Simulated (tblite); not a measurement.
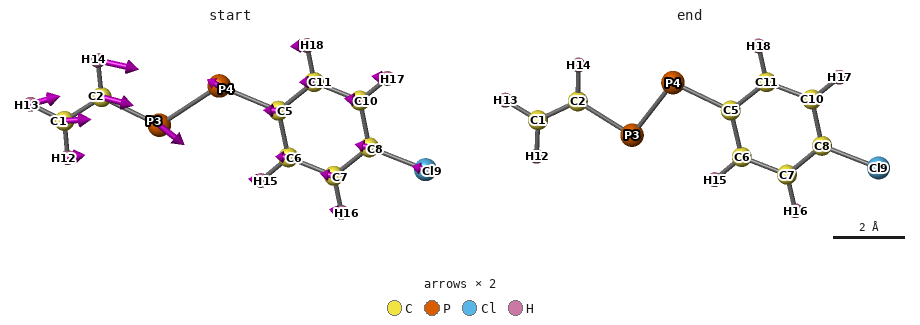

The structure of C₈H₇ClP₂ before (left) and after (right) a relaxation, at one scale. The purple arrows give the displacements, 2 times their true length.

Style: ball-and-stick. Shown at a tilt.

Computed with tblite 0.8.0, GFN2-xTB geometry optimisation, gas phase. 

Q: Describe what moved and what it gained.

A: The largest move after the best rigid fit is that of H14, 0.61 Å. By element the largest moves are H 0.61 Å, C 0.48 Å, P 0.45 Å, Cl 0.20 Å. Some distances before and after: P3–P4 2.177 → 2.041 Å, C10–C11 1.400 → 1.380 Å, C6–C7 1.394 → 1.379 Å, C2–P3 1.818 → 1.804 Å. Bond angles that change, for instance: C2–P3–P4 120.7° → 96.7°, P3–P4–C5 124.2° → 103.4°, P4–C5–C6 120.6° → 125.5°. After 36 geometry steps the energy has fallen by 111.4 kJ/mol. The run took 0.38 s on 1 thread of Arm Neoverse V2, on a shared host.
